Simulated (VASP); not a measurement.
**AlNi: potential calculation**

The run: potential calculation of AlNi (Pm-3m, 2 atoms in the cell). Method and program: Kohn-Sham DFT of a periodic cell, LDA, VASP PAW LDA potentials, recommended, no spin polarisation (VASP 6.6.1).

The structure was built on a prototype by a generator; it need not be a known phase.

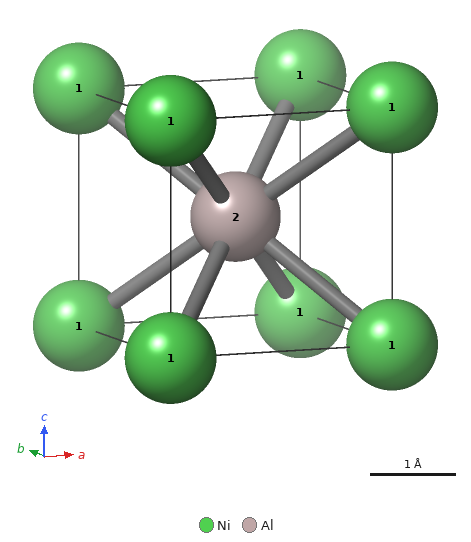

Figure 1. The input geometry (ball-and-stick view of the cell of the calculation, seen slightly off an axis; atoms are numbered from 1 in the order of the input). Near neighbours in the crystal (not all of them lie inside the picture): Ni has 8 Al at 2.45 Å; Al has 8 Ni at 2.45 Å.

INCAR:
```
  PREC = Accurate
  ENCUT = 520
  EDIFF = 1E-6
  ISMEAR = 1
  SIGMA = 0.1
  LREAL = False
  LASPH = True
  NELM = 150
  ALGO = Normal
  ISIF = 2
  LWAVE = False
  LCHARG = True
  LVHAR = True
```

KPOINTS:
```
regular mesh
0
Gamma
  14 14 14
```

POSCAR:
```
AlNi                                    
1.0
    2.8338741821      0.0000000000     -0.0000000000
    0.0000000000      2.8338741821     -0.0000000000
   -0.0000000000     -0.0000000000      2.8338741821
  Ni              Al            
     1     1
Direct
     0.0000000000000000    0.0000000000000000    0.0000000000000000
     0.5000000000000000    0.5000000000000000    0.5000000000000000
```

Run as:
```bash
cat potpaw_LDA.64/Ni/POTCAR potpaw_LDA.64/Al/POTCAR > POTCAR
mpirun -np 1 vasp_std > vasp.out
```

OSZICAR:
```
N       E                     dE             d eps       ncg     rms          rms(c)
DAV:   1     0.394527997043E+02    0.39453E+02   -0.57956E+03  2440   0.140E+03
DAV:   2    -0.123016597347E+02   -0.51754E+02   -0.49098E+02  2414   0.208E+02
DAV:   3    -0.136166228830E+02   -0.13150E+01   -0.13027E+01  2810   0.436E+01
DAV:   4    -0.136371515334E+02   -0.20529E-01   -0.20519E-01  2924   0.488E+00
DAV:   5    -0.136376512634E+02   -0.49973E-03   -0.49971E-03  2788   0.760E-01    0.120E+01
DAV:   6    -0.151326711555E+02   -0.14950E+01   -0.52994E+01  2680   0.130E+02    0.144E+01
DAV:   7    -0.122209832601E+02    0.29117E+01   -0.15435E+01  2636   0.779E+01    0.102E+00
DAV:   8    -0.122108736076E+02    0.10110E-01   -0.32435E-01  2928   0.703E+00    0.104E+00
DAV:   9    -0.121948914764E+02    0.15982E-01   -0.54702E-02  2828   0.393E+00    0.168E-01
DAV:  10    -0.121944744304E+02    0.41705E-03   -0.12579E-03  2708   0.571E-01    0.849E-02
DAV:  11    -0.121944753872E+02   -0.95684E-06   -0.35190E-05  2692   0.578E-02    0.279E-02
DAV:  12    -0.121944744269E+02    0.96029E-06   -0.72040E-06  2574   0.532E-02
   1 F= -.12194474E+02 E0= -.12194326E+02  d E =-.444762E-03
```

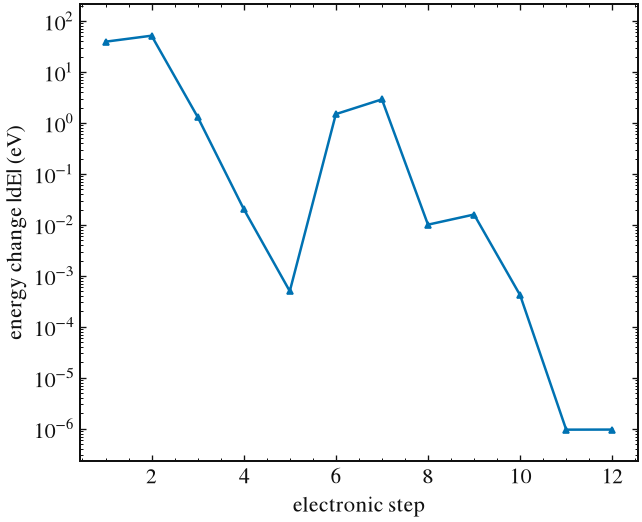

Figure 2. Convergence of the self-consistent field: energy change |dE| against the electronic step. It takes 12 electronic steps. The density is held fixed in the first few steps, and dE rises again when its update begins.

Parts of OUTCAR:
```
PREC = Accurate
   ENCUT = 520
   EDIFF = 1E-6
   ISMEAR = 1
   LREAL = False
   LASPH = True
   NELM = 150
   ISIF = 2

 ion  position               nearest neighbor table
   1  0.000  0.000  0.000-   2 2.45   2 2.45   2 2.45   2 2.45   2 2.45   2 2.45   2 2.45   2 2.45

   2  0.500  0.500  0.500-   1 2.45   1 2.45   1 2.45   1 2.45   1 2.45   1 2.45   1 2.45   1 2.45

  LATTYP: Found a simple cubic cell.
 ALAT       =     2.8338741821

  Lattice vectors:

 A1 = (   2.8338741821,   0.0000000000,   0.0000000000)
 A2 = (   0.0000000000,   2.8338741821,   0.0000000000)
 A3 = (   0.0000000000,   0.0000000000,   2.8338741821)

Analysis of symmetry for initial positions (statically):
=====================================================================
 Subroutine PRICEL returns:
 Original cell was already a primitive cell.

 Routine SETGRP: Setting up the symmetry group for a
 simple cubic supercell.

 Subroutine GETGRP returns: Found 48 space group operations
 (whereof 48 operations were pure point group operations)
 out of a pool of 48 trial point group operations.

The static configuration has the point symmetry O_h .

Analysis of symmetry for dynamics (positions and initial velocities):
=====================================================================
 Subroutine PRICEL returns:
 Original cell was already a primitive cell.

 Routine SETGRP: Setting up the symmetry group for a
 simple cubic supercell.

 Subroutine GETGRP returns: Found 48 space group operations
 (whereof 48 operations were pure point group operations)
 out of a pool of 48 trial point group operations.

The dynamic configuration has the point symmetry O_h .

 Subroutine INISYM returns: Found 48 space group operations
 (whereof 48 operations are pure point group operations),
 and found     1 'primitive' translations

----------------------------------------------------------------------------------------

                                     Primitive cell

  volume of cell :      22.7584

  direct lattice vectors                    reciprocal lattice vectors
     2.833874182  0.000000000  0.000000000     0.352873817  0.000000000  0.000000000
     0.000000000  2.833874182  0.000000000     0.000000000  0.352873817  0.000000000
     0.000000000  0.000000000  2.833874182     0.000000000  0.000000000  0.352873817

  length of vectors
     2.833874182  2.833874182  2.833874182     0.352873817  0.352873817  0.352873817

  position of ions in fractional coordinates (direct lattice)
     0.000000000  0.000000000  0.000000000
     0.500000000  0.500000000  0.500000000

  ion indices of the primitive-cell ions
   primitive index   ion index
                 1           1
                 2           2

----------------------------------------------------------------------------------------

 KPOINTS: regular mesh

Automatic generation of k-mesh.
 Grid dimensions read from file:
 generate k-points for:   14   14   14

 Generating k-lattice:

  Cartesian coordinates                     Fractional coordinates (reciprocal lattice)
     0.025205273  0.000000000  0.000000000     0.071428571  0.000000000  0.000000000
     0.000000000  0.025205273  0.000000000     0.000000000  0.071428571  0.000000000
     0.000000000  0.000000000  0.025205273     0.000000000  0.000000000  0.071428571

  Length of vectors
     0.025205273  0.025205273  0.025205273

  Shift w.r.t. Gamma in fractional coordinates (k-lattice)
     0.000000000  0.000000000  0.000000000

 Subroutine IBZKPT returns following result:
 ===========================================

 Found    120 irreducible k-points:

 Following reciprocal coordinates:
            Coordinates               Weight
  0.000000  0.000000  0.000000      1.000000
  0.071429  0.000000  0.000000      6.000000
  0.142857  0.000000  0.000000      6.000000
  0.214286  0.000000  0.000000      6.000000
  0.285714  0.000000  0.000000      6.000000
  0.357143  0.000000  0.000000      6.000000
  0.428571  0.000000  0.000000      6.000000
  0.500000  0.000000  0.000000      3.000000
  0.071429  0.071429  0.000000     12.000000
  0.142857  0.071429  0.000000     24.000000
  0.214286  0.071429  0.000000     24.000000
  0.285714  0.071429  0.000000     24.000000
  0.357143  0.071429  0.000000     24.000000
  0.428571  0.071429  0.000000     24.000000
  0.500000  0.071429  0.000000     12.000000
  0.142857  0.142857  0.000000     12.000000
  0.214286  0.142857  0.000000     24.000000
  0.285714  0.142857  0.000000     24.000000
  0.357143  0.142857  0.000000     24.000000
  0.428571  0.142857  0.000000     24.000000
  0.500000  0.142857  0.000000     12.000000
  0.214286  0.214286  0.000000     12.000000
  0.285714  0.214286  0.000000     24.000000
  0.357143  0.214286  0.000000     24.000000
 [... further k-points ...]
   k-points           NKPTS =    120   k-points in BZ     NKDIM =    120   number of bands    NBANDS=     10
   number of dos      NEDOS =    301   number of ions     NIONS =      2
   total plane-waves  NPLWV =  13824
   dimension x,y,z NGX =    24 NGY =   24 NGZ =   24
   dimension x,y,z NGXF=    48 NGYF=   48 NGZF=   48
   ions per type =               1   1
   NGX,Y,Z   is equivalent  to a cutoff of  14.08, 14.08, 14.08 a.u.
   NGXF,Y,Z  is equivalent  to a cutoff of  28.16, 28.16, 28.16 a.u.
 SYSTEM =  unknown system
   PREC   = accura    normal or accurate (medium, high low for compatibility)
   ISTART =      0    job   : 0-new  1-cont  2-samecut
   ICHARG =      2    charge: 1-file 2-atom 10-const
   ISPIN  =      1    spin polarized calculation?
   LNONCOLLINEAR =      F non collinear calculations
   LSORBIT =      F    spin-orbit coupling
   LASPH  =      T    aspherical Exc in radial PAW
   ENCUT  =  520.0 eV  38.22 Ry    6.18 a.u.   5.27  5.27  5.27*2*pi/ulx,y,z
   NELM   =    150;   NELMIN=  2; NELMDL= -5     # of ELM steps
   EDIFF  = 0.1E-05   stopping-criterion for ELM
   LREAL  =      F    real-space projection
   EDIFFG = 0.1E-04   stopping-criterion for IOM
   NSW    =      0    number of steps for IOM
   IBRION =     -1    ionic relax: 0-MD 1-quasi-New 2-CG
   NFREE  =      0    steps in history (QN), initial steepest desc. (CG)
   ISIF   =      2    stress and relaxation
   ISYM   =      2    0-nonsym 1-usesym 2-fastsym
   POTIM  = 0.5000    time-step for ionic-motion
   TEBEG  =    0.0;   TEEND  =   0.0 temperature during run
   PSTRESS=    0.0 pullay stress
   NELECT =      13.0000    total number of electrons
   NUPDOWN=      -1.0000    fix difference up-down
   EMIN   =  10.00;   EMAX   =-10.00  energy-range for DOS
   EFERMI =   0.00;   METHOD = LEGACY
   ISMEAR =     1;   SIGMA  =   0.10  broadening in eV -4-tet -1-fermi 0-gaus
   EFERMI_NEDOS =   21; number of points for ismear=-14 and -15
   IALGO  =     38    algorithm
   IMIX   =      4    mixing-type and parameters
     AMIX     =   0.40;   BMIX     =  1.00
     AMIX_MAG =   1.60;   BMIX_MAG =  1.00
  volume/ion in A,a.u.               =      11.38        76.79
  Fermi-wavevector in a.u.,A,eV,Ry     =   1.358341  2.566892 25.103967  1.845089
  Thomas-Fermi vector in A             =   2.485182
   LORBIT       =      0    0 simple, 1 ext, 2 COOP (PROOUT), +10 PAW based schemes
   GGA     = CA    functional components
   LHFCALC =     F    Hartree Fock is set to
   AEXX    =    0.0000 exact exchange contribution
   IVDW    =     0    specifies the selected vdW correction
   LEPSILON=     F    determine dielectric tensor
   LRPA    =     F    only Hartree local field effects (RPA)
 non-spin polarized calculation
 Methfessel and Paxton  Order N= 1 SIGMA  =   0.10
  energy-cutoff  :      520.00
  volume of cell :       22.76
 maximum number of plane-waves:       628
 NGX is ok and might be reduce to    24
   NGX = 11   NGY = 11   NGZ = 11

 number of electron      12.9999995 magnetization

 Free energy of the ion-electron system (eV)
  ---------------------------------------------------
  ext. energy  EPLUGINS =         0.00000000
  ---------------------------------------------------
  free energy    TOTEN  =       -12.19447443 eV

  energy without entropy =      -12.19402966  energy(sigma->0) =      -12.19432617

 E-fermi :  10.3862     XC(G=0): -12.5430     alpha+bet :-18.5350

 val. band max:       10.3853055080   @ k =   0.3571   0.2143   0.0714
 cond. band min:      10.3942300641   @ k =   0.3571   0.1429   0.1429
 fundamental gap:      0.0089245560
 Fermi energy:        10.3862453913

 k-point     1 :       0.0000    0.0000    0.0000
  band No.  band energies     occupation
      1      -1.0294      2.00000
      2       6.9293      2.00000
      3       6.9293      2.00000
      4       8.7502      2.00000
      5       8.7502      2.00000
      6       8.7502      2.00000
      7      16.1001      0.00000
      8      16.1001      0.00000
      9      16.1001      0.00000
     10      18.8017      0.00000

 k-point     2 :       0.0714    0.0000    0.0000
  band No.  band energies     occupation
      1      -0.9322      2.00000
      2       6.9245      2.00000
      3       6.9528      2.00000
      4       8.7066      2.00000
      5       8.7066      2.00000
      6       8.7550      2.00000
      7      15.1077      0.00000
      8      16.2284      0.00000
      9      16.2284      0.00000
     10      18.8033      0.00000

 k-point     3 :       0.1429    0.0000    0.0000
  band No.  band energies     occupation
      1      -0.6420      2.00000
      2       6.8862      2.00000
      3       7.0194      2.00000
      4       8.5887      2.00000
      5       8.5887      2.00000
      6       8.7683      2.00000
      7      13.4770      0.00000
      8      16.6011      0.00000
      9      16.6011      0.00000
     10      18.8079      0.00000

 k-point     4 :       0.2143    0.0000    0.0000
  band No.  band energies     occupation
      1      -0.1636      2.00000
      2       6.7335      2.00000
      3       7.1179      2.00000
      4       8.4287      2.00000
      5       8.4287      2.00000
      6       8.7876      2.00000
      7      11.9529     -0.00000
      8      17.1876      0.00000
      9      17.1876      0.00000
     10      18.8150      0.00000

 k-point     5 :       0.2857    0.0000    0.0000
  band No.  band energies     occupation
      1       0.4947      2.00000
      2       6.3226      2.00000
      3       7.2304      2.00000
      4       8.2632      2.00000
      5       8.2632      2.00000
      6       8.8092      2.00000
      7      10.7846     -0.00000
      8      17.9534      0.00000
      9      17.9534      0.00000
     10      18.8237      0.00000

 [... the levels of 18 k-points are left out ...]

 k-point    24 :       0.3571    0.2143    0.0000
  band No.  band energies     occupation
      1       2.0986      2.00000
      2       5.9789      2.00000
      3       7.3542      2.00000
      4       7.9217      2.00000
      5       8.1843      2.00000
      6       8.5444      2.00000
      7      10.3180      1.90747
      8      14.3370      0.00000
      9      18.4778      0.00000
     10      19.8591      0.00000

 [... further k-points ...]

------------------------ aborting loop because EDIFF is reached ----------------------------------------

  FORCE on cell =-STRESS in cart. coord.  units (eV):
  Direction    XX          YY          ZZ          XY          YZ          ZX
  --------------------------------------------------------------------------------------
  -------------------------------------------------------------------------------------
  Total        0.0252537      0.0252537      0.0252537     -0.0000000      0.0000000     -0.0000000
  in kB        1.7778440      1.7778440      1.7778440     -0.0000000      0.0000000     -0.0000000
  external PRESSURE =       1.7778440 kB  Pullay stress =       0.0000000 kB

 VOLUME and BASIS-vectors are now :
 -----------------------------------------------------------------------------
  energy-cutoff  :      520.00
  volume of cell :       22.76
      direct lattice vectors                 reciprocal lattice vectors
     2.833874182  0.000000000  0.000000000     0.352873817  0.000000000  0.000000000
     0.000000000  2.833874182  0.000000000     0.000000000  0.352873817  0.000000000
     0.000000000  0.000000000  2.833874182     0.000000000  0.000000000  0.352873817

 POSITION                                       TOTAL-FORCE (eV/Angst)
 -----------------------------------------------------------------------------------
      0.00000      0.00000      0.00000         0.000000      0.000000      0.000000
      1.41694      1.41694      1.41694         0.000000      0.000000      0.000000
 -----------------------------------------------------------------------------------
    total drift:                                0.000000      0.000000      0.000000

  FREE ENERGIE OF THE ION-ELECTRON SYSTEM (eV)
  ---------------------------------------------------
  free  energy   TOTEN  =       -12.1944744269 eV

  energy  without entropy=      -12.1940296645  energy(sigma->0) =      -12.19432617
```

CONTCAR:
```
AlNi
   1.00000000000000
     2.8338741821000002    0.0000000000000000    0.0000000000000000
     0.0000000000000000    2.8338741821000002    0.0000000000000000
     0.0000000000000000    0.0000000000000000    2.8338741821000002
  Ni              Al
     1     1
Direct
     0.0000000000000000    0.0000000000000000    0.0000000000000000
     0.5000000000000000    0.5000000000000000    0.5000000000000000

  0.00000000E+00  0.00000000E+00  0.00000000E+00
  0.00000000E+00  0.00000000E+00  0.00000000E+00
```

Results in brief:

| quantity | value |
| --- | --- |
| outcome | converged |
| space group (tolerance 0.01 Å) | Pm-3m (221) |
| electrons treated | 13 |
| free energy | −12.1945 eV |
| Fermi energy of the self-consistent step | 10.386 eV |
| gap on the k-point mesh | none (metallic) |
| pressure | 0.18 GPa |
| largest force (length of the vector) | under 0.001 eV/Å |
| hardware | 1 thread of Intel Xeon (Sapphire Rapids), 64 GiB of memory available, shared host |
| wall time | 9.7 s |
| peak memory | 0.15 GiB |

Remarks:

The run has no spin polarisation, so a magnetic state may lie lower.
